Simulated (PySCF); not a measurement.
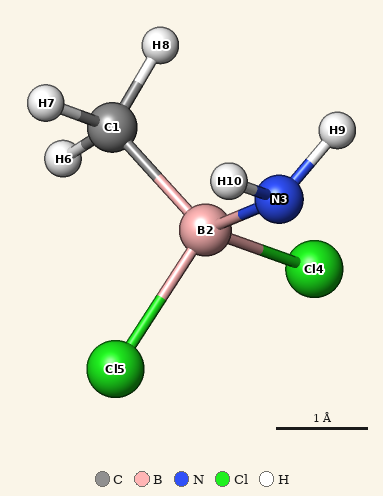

**Figure 1.** The structure (ball-and-stick view, seen at a tilt; atoms are numbered from 1 in the order of the input). Bond lengths as drawn: B–C 1.64 Å, B–Cl 1.88 Å, B–N 1.50 Å, C–H 1.09 Å and H–N 1.01 Å.

Single-point calculation, with input and output: CH5BCl2N

System: CH5BCl2N, multiplicity 2.
Method: MP2/def2-SVP, UHF (PySCF 2.14.0).

The geometry comes from this level: GFN2-xTB.

### Input file (calc.py)
```python
from pyscf import gto, mp

molecule = gto.Mole()
molecule.atom = '''
C     -1.044350    -0.579870    -0.059290
B      0.546550    -0.205930     0.016930
N      0.917450     1.247240     0.077310
Cl     1.396710    -0.927370    -1.497140
Cl     1.270650    -1.021680     1.554180
H     -1.206480    -1.656370    -0.096900
H     -1.579860    -0.198540     0.812610
H     -1.507810    -0.147740    -0.948700
H      0.655380     1.766040    -0.748930
H      0.551750     1.724220     0.889920
'''
molecule.spin = 1
molecule.basis = 'def2-svp'
molecule.max_memory = 1860
molecule.verbose = 3
molecule.build()

myscf = molecule.UHF()
myscf.conv_tol = 1e-10
myscf.kernel()
if not myscf.converged:
    myscf = myscf.newton().run(myscf.mo_coeff, myscf.mo_occ)

pt = mp.MP2(myscf, frozen=13).run()
energy = pt.e_tot
print('Final energy', energy)
```

Machine: 1 thread of Arm Neoverse V1, 24 GiB of memory available, shared host.

Launched with:
```bash
OMP_NUM_THREADS=1 python calc.py
```

### Output
```
WARN: HOMO -0.270373063527301 >= LUMO -0.270373063527301

converged SCF energy = -1038.57822560719  <S^2> = 0.76176371  2S+1 = 2.0117293
E(UMP2) = -1039.22910315033  E_corr = -0.65087754314219
E(SCS-UMP2) = -1039.21729293083  E_corr = -0.639067323638181
Final energy -1039.22910315033
```

### Key numbers

```tsv
quantity	value
outcome	converged
total energy	−1039.229103 hartree
SCF energy	−1038.578226 hartree
correlation energy	−0.650878 hartree
basis functions	103
⟨S²⟩	0.762
wall time	6.3 s
peak memory	0.3 GiB
```
